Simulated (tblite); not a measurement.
**Geometry relaxation of Bi₃₈F₁₆**

- system: Bi₃₈F₁₆
- method: GFN2-xTB geometry optimisation, gas phase (tblite 0.8.0)

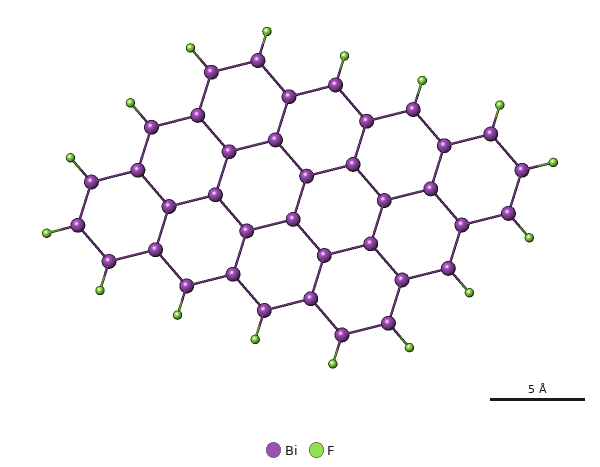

The structure as given in the input (ball-and-stick view, seen on its broad side). Sticks mark near contacts. Bond lengths as drawn: Bi–Bi 3.04 to 3.06 Å and Bi–F 2.04 to 2.06 Å.

## Input
```
{"job": {"kind": "relax", "xc": "GFN2-xTB", "basis": "xTB"}, "charge": 0, "multiplicity": 1}
Bi    -4.345800     1.254100    -0.866600
Bi    -6.529300     2.514500     0.858100
Bi    -8.696200     1.253600    -0.864000
Bi    -8.702100    -1.251500     0.858800
Bi    -6.527100    -2.513100    -0.861600
Bi    -4.354000    -1.256400     0.862400
Bi     2.175500     5.025500    -0.868300
Bi     0.003400     6.282400     0.866500
Bi    -2.172700     5.021700    -0.865400
Bi    -2.178200     2.511100     0.866600
Bi    -0.002100     1.254700    -0.867100
Bi     2.172900     2.509900     0.865000
Bi     4.347300     1.256600    -0.860000
Bi     0.002200    -1.256500     0.862300
Bi     2.173200    -2.506800    -0.864800
Bi     4.348800    -1.255300     0.871300
Bi   -10.876400    -2.510000    -0.864100
Bi   -10.877900    -5.027200     0.864000
Bi    -8.702000    -6.277900    -0.862500
Bi    -6.523300    -5.022900     0.867700
Bi     8.699100     1.259700    -0.863500
Bi     6.525200     2.513400     0.864800
Bi     6.529500    -2.507300    -0.858400
Bi     8.697200    -1.260200     0.863500
Bi    -2.174900    -2.509300    -0.864100
Bi    -2.181500    -5.024700     0.867500
Bi     0.000700    -6.277400    -0.865700
Bi     2.174800    -5.023200     0.866200
Bi     4.351300    -6.279300    -0.867000
Bi     6.527200    -5.023400     0.868400
Bi    -4.347100     6.280300     0.863900
Bi    -6.528000     5.025100    -0.864800
Bi     6.525100     5.023900    -0.866900
Bi     4.352800     6.278400     0.868700
Bi    -4.349500    -6.277900    -0.868300
Bi    10.877300     5.026000    -0.867900
Bi     8.700600     6.279800     0.860900
Bi    10.877700     2.514400     0.862400
F    -10.162500     2.096200     0.297700
F     -0.004800     7.971400    -0.296600
F    -12.339000    -1.670000     0.301600
F    -12.333000    -5.873500    -0.294100
F     -8.696500    -7.967000     0.294200
F     10.166200    -2.100600    -0.299600
F     -0.003700    -7.966300     0.300200
F      4.348800    -7.966400     0.294400
F      7.990600    -5.867800    -0.298400
F     -4.351000     7.970600    -0.295500
F     -7.986600     5.868300     0.298000
F      4.352600     7.968700    -0.295800
F     -4.351600    -7.975300     0.300900
F     12.345500     5.869200     0.297500
F      8.701000     7.967600    -0.297700
F     12.335500     1.666100    -0.300800
```

The first line tells a small driver script what to run in tblite; the rest is the geometry in Å.

Hardware: 8 CPU threads, shared host.

Run as:
```bash
OMP_NUM_THREADS=8 python <driver script> task.json out
```

## Log
```
step      E/eV     max force
  0   -4551.84224    1.267
  1   -4552.35351    0.934
  2   -4552.99640    0.177
  3   -4553.00475    0.190
  4   -4553.01638    0.188
  5   -4553.03273    0.168
  6   -4553.05403    0.244
  7   -4553.08416    0.317
  8   -4553.12447    0.304
  9   -4553.18167    0.226
 10   -4553.21232    0.151
 11   -4553.22300    0.147
 12   -4553.22798    0.155
 13   -4553.23415    0.141
 14   -4553.24777    0.169
 15   -4553.26909    0.193
 16   -4553.29190    0.173
 17   -4553.30627    0.151
 18   -4553.31209    0.121
 19   -4553.31516    0.081
 20   -4553.31791    0.078
 21   -4553.32076    0.094
 22   -4553.32418    0.126
 23   -4553.33005    0.157
 24   -4553.33993    0.168
 25   -4553.35244    0.135
 26   -4553.36210    0.085
 27   -4553.36612    0.063
 28   -4553.36755    0.053
 29   -4553.36930    0.061
 30   -4553.37208    0.063
 31   -4553.37596    0.122
 32   -4553.38124    0.167
 33   -4553.38855    0.179
 34   -4553.39805    0.141
 35   -4553.40682    0.079
 36   -4553.41124    0.068
 37   -4553.41297    0.055
 38   -4553.41475    0.058
 39   -4553.41830    0.071
 40   -4553.42528    0.105
 41   -4553.43565    0.120
 42   -4553.44578    0.105
 43   -4553.44984    0.086
 44   -4553.45254    0.069
 45   -4553.45380    0.048
 46   -4553.45512    0.043
 47   -4553.45643    0.045
 48   -4553.45779    0.060
 49   -4553.46032    0.104
 50   -4553.46359    0.120
 51   -4553.47047    0.112
 52   -4553.47391    0.083
 53   -4553.47593    0.063
 54   -4553.47725    0.043
 55   -4553.47863    0.058
 56   -4553.48004    0.061
 57   -4553.48164    0.059
 58   -4553.48359    0.064
 59   -4553.48589    0.069
 60   -4553.48763    0.071
 61   -4553.48925    0.045
 62   -4553.49080    0.046
 63   -4553.49343    0.105
 64   -4553.49545    0.133
 65   -4553.49857    0.121
 66   -4553.50122    0.107
 67   -4553.50360    0.085
 68   -4553.50502    0.050
 69   -4553.50581    0.040
 70   -4553.50617    0.037
 71   -4553.50673    0.032
 72   -4553.50738    0.036
 73   -4553.50832    0.038
 74   -4553.50938    0.048
 75   -4553.50994    0.088
 76   -4553.51117    0.043
 77   -4553.51185    0.023
 78   -4553.51248    0.020
 79   -4553.51263    0.021
 80   -4553.51278    0.022
 81   -4553.51304    0.023
 82   -4553.51338    0.028
 83   -4553.51399    0.043
 84   -4553.51473    0.044
 85   -4553.51546    0.039
 86   -4553.51602    0.023
 87   -4553.51628    0.016
```

## Trajectory as extended XYZ (Å, eV, eV/Å), 2 of the 24 frames kept, from step=0 to step=87
```
54
Properties=species:S:1:pos:R:3:forces:R:3 step=0 energy=-4551.84224
Bi   -4.3458    1.2541   -0.8666   -0.0700   0.0280   0.5680
Bi   -6.5293    2.5145    0.8581    0.0330   0.0160  -0.7320
Bi   -8.6962    1.2536   -0.8640    0.9010  -0.4960   0.1000
Bi   -8.7021   -1.2515    0.8588   -0.0500  -0.0260  -0.6830
Bi   -6.5271   -2.5131   -0.8616   -0.0200  -0.0160   0.4940
Bi   -4.3540   -1.2564    0.8624    0.0350   0.0110  -0.5460
Bi    2.1755    5.0255   -0.8683    0.0150   0.0430   0.8240
Bi    0.0034    6.2824    0.8665   -0.0050  -1.1200  -0.1990
Bi   -2.1727    5.0217   -0.8654   -0.0100   0.0500   0.7890
Bi   -2.1782    2.5111    0.8666    0.0370   0.0230  -0.5770
Bi   -0.0021    1.2547   -0.8671   -0.0010   0.0090   0.6130
Bi    2.1729    2.5099    0.8650   -0.0260   0.0620  -0.5870
Bi    4.3473    1.2566   -0.8600    0.0040  -0.0170   0.5580
Bi    0.0022   -1.2565    0.8623   -0.0340   0.0240  -0.5630
Bi    2.1732   -2.5068   -0.8648    0.0260  -0.0620   0.5730
Bi    4.3488   -1.2553    0.8713    0.0320  -0.0130  -0.5890
Bi  -10.8764   -2.5100   -0.8641    0.9380  -0.6730   0.1580
Bi  -10.8779   -5.0272    0.8640    1.0790   0.6550  -0.1050
Bi   -8.7020   -6.2779   -0.8625   -0.0580   1.1740   0.1420
Bi   -6.5233   -5.0229    0.8677   -0.0250  -0.0710  -0.7630
Bi    8.6991    1.2597   -0.8635    0.0630  -0.0430   0.7530
Bi    6.5252    2.5134    0.8648    0.0100   0.0190  -0.5220
Bi    6.5295   -2.5073   -0.8584   -0.0430  -0.0790   0.7320
Bi    8.6972   -1.2602    0.8635   -0.8640   0.5780  -0.1440
Bi   -2.1749   -2.5093   -0.8641   -0.0050  -0.0570   0.5830
Bi   -2.1815   -5.0247    0.8675    0.0410  -0.0410  -0.8110
Bi    0.0007   -6.2774   -0.8657   -0.0330   1.1020   0.2120
Bi    2.1748   -5.0232    0.8662    0.0310  -0.0230  -0.8010
Bi    4.3513   -6.2793   -0.8670    0.1170   1.1980   0.1980
Bi    6.5272   -5.0234    0.8684   -1.0580   0.4670  -0.2200
Bi   -4.3471    6.2803    0.8639   -0.1270  -1.1750  -0.1870
Bi   -6.5280    5.0251   -0.8648    1.1020  -0.4670   0.1470
Bi    6.5251    5.0239   -0.8669    0.0120   0.0500   0.7520
Bi    4.3528    6.2784    0.8687   -0.0380  -1.0890  -0.2150
Bi   -4.3495   -6.2779   -0.8683    0.0010   1.0040   0.2460
Bi   10.8773    5.0260   -0.8679   -0.9930  -0.5790   0.1860
Bi    8.7006    6.2798    0.8609    0.0930  -1.1730  -0.1410
Bi   10.8777    2.5144    0.8624   -0.9630   0.6560  -0.1560
F   -10.1625    2.0962    0.2977   -0.5590   0.3190   0.4000
F    -0.0048    7.9714   -0.2966   -0.0010   0.6600  -0.4060
F   -12.3390   -1.6700    0.3016   -0.5700   0.3150   0.4870
F   -12.3330   -5.8735   -0.2941   -0.6130  -0.3510  -0.6050
F    -8.6965   -7.9670    0.2942   -0.0150  -0.6790   0.5030
F    10.1662   -2.1006   -0.2996    0.5420  -0.3100  -0.3900
F    -0.0037   -7.9663    0.3002    0.0030  -0.6470   0.3950
F     4.3488   -7.9664    0.2944   -0.0040  -0.6760   0.4930
F     7.9906   -5.8678   -0.2984    0.5530  -0.3090  -0.4630
F    -4.3510    7.9706   -0.2955    0.0040   0.6600  -0.4850
F    -7.9866    5.8683    0.2980   -0.5960   0.3360   0.5030
F     4.3526    7.9687   -0.2958    0.0070   0.6410  -0.3880
F    -4.3516   -7.9753    0.3009   -0.0060  -0.5630   0.3380
F    12.3455    5.8692    0.2975    0.5170   0.3000   0.5290
F     8.7010    7.9676   -0.2977    0.0120   0.6780  -0.5030
F    12.3355    1.6661   -0.3008    0.5780  -0.3200  -0.4940
54
Properties=species:S:1:pos:R:3:forces:R:3 step=87 energy=-4553.51628
Bi   -4.2908    1.2496   -0.8606    0.0070  -0.0090   0.0070
Bi   -6.3584    2.4372    0.9559    0.0140   0.0040  -0.0010
Bi   -8.2627    1.0835   -0.8780    0.0040  -0.0010   0.0060
Bi   -8.4854   -1.2068    1.0058   -0.0010  -0.0020   0.0000
Bi   -6.4781   -2.4990   -0.8045   -0.0080  -0.0010   0.0020
Bi   -4.2989   -1.2280    0.8254   -0.0080  -0.0120  -0.0010
Bi    2.1056    4.9462   -0.9054   -0.0020  -0.0020  -0.0030
Bi   -0.0403    5.9203    0.9009    0.0080   0.0030  -0.0010
Bi   -2.1112    4.8532   -0.9441    0.0020   0.0070  -0.0060
Bi   -2.1414    2.4506    0.8380   -0.0020   0.0050   0.0020
Bi    0.0013    1.2243   -0.8589   -0.0070   0.0050   0.0090
Bi    2.1348    2.4883    0.8212   -0.0010  -0.0070   0.0020
Bi    4.2986    1.2288   -0.8249    0.0090   0.0130  -0.0010
Bi   -0.0008   -1.2243    0.8596    0.0050  -0.0040  -0.0090
Bi    2.1412   -2.4500   -0.8381    0.0050  -0.0060   0.0000
Bi    4.2911   -1.2490    0.8603   -0.0080   0.0060  -0.0070
Bi  -10.8292   -2.2056   -0.5113    0.0080   0.0040  -0.0010
Bi  -10.9189   -5.0758    0.1909    0.0040   0.0030  -0.0100
Bi   -8.3746   -6.4278   -0.4739    0.0000   0.0000   0.0040
Bi   -6.3270   -4.8756    1.0062    0.0010  -0.0050   0.0030
Bi    8.4857    1.2079   -1.0055    0.0050   0.0010  -0.0050
Bi    6.4784    2.4988    0.8048    0.0060   0.0070  -0.0020
Bi    6.3589   -2.4371   -0.9559   -0.0150  -0.0050   0.0030
Bi    8.2639   -1.0832    0.8770   -0.0040  -0.0010  -0.0030
Bi   -2.1349   -2.4874   -0.8208    0.0020   0.0040   0.0020
Bi   -2.1048   -4.9457    0.9062   -0.0020   0.0050   0.0030
Bi    0.0405   -5.9200   -0.8998   -0.0060  -0.0060  -0.0010
Bi    2.1118   -4.8526    0.9445   -0.0010  -0.0050   0.0050
Bi    4.2202   -6.3936   -0.4702    0.0000   0.0080  -0.0010
Bi    6.6222   -4.9963    0.5269    0.0030  -0.0030  -0.0080
Bi   -4.2196    6.3946    0.4702    0.0020  -0.0070   0.0020
Bi   -6.6212    4.9966   -0.5260   -0.0070   0.0060   0.0060
Bi    6.3268    4.8758   -1.0063    0.0010   0.0020   0.0000
Bi    4.2705    5.9044    0.8814    0.0010  -0.0010   0.0040
Bi   -4.2696   -5.9059   -0.8799   -0.0020   0.0030  -0.0040
Bi   10.9178    5.0779   -0.1920    0.0000  -0.0100   0.0110
Bi    8.3740    6.4303    0.4722   -0.0040  -0.0020  -0.0020
Bi   10.8288    2.2076    0.5124   -0.0090   0.0000   0.0000
F   -10.0157    2.0630   -0.1387   -0.0030   0.0060   0.0080
F    -0.1139    7.8657    0.0266   -0.0090   0.0020   0.0010
F   -12.0381   -1.9192    1.2346    0.0060  -0.0040  -0.0080
F   -11.3770   -5.3601   -1.9033   -0.0050  -0.0040   0.0040
F    -8.7366   -7.5755    1.2981   -0.0020   0.0020  -0.0030
F    10.0162   -2.0632    0.1369    0.0030  -0.0060  -0.0080
F     0.1133   -7.8654   -0.0248    0.0100   0.0000  -0.0020
F     4.3863   -7.6043    1.2887    0.0000  -0.0030   0.0140
F     7.6202   -5.7894   -1.1973   -0.0040   0.0060   0.0020
F    -4.3857    7.6051   -1.2888    0.0000   0.0020  -0.0130
F    -7.6200    5.7900    1.1978    0.0050  -0.0070  -0.0030
F     4.3821    7.8663    0.0453    0.0030   0.0060   0.0000
F    -4.3820   -7.8672   -0.0430   -0.0030  -0.0050   0.0000
F    11.3772    5.3629    1.9019    0.0040   0.0050  -0.0050
F     8.7349    7.5752   -1.3015    0.0030   0.0000   0.0010
F    12.0395    1.9193   -1.2318   -0.0060   0.0040   0.0080
```

## Results in brief

| quantity | value |
| --- | --- |
| outcome | converged |
| total energy | −4553.5163 eV |
| HOMO | −9.18 eV |
| LUMO | −6.59 eV |
| point group | Ci |
| dipole moment | 0.01 D |
| wall time | 31 s (CPU time 37 s) |
| peak memory | 0.16 GiB |

Hardware: 8 threads of Intel Xeon Platinum 8375C. The machine was shared with other jobs.
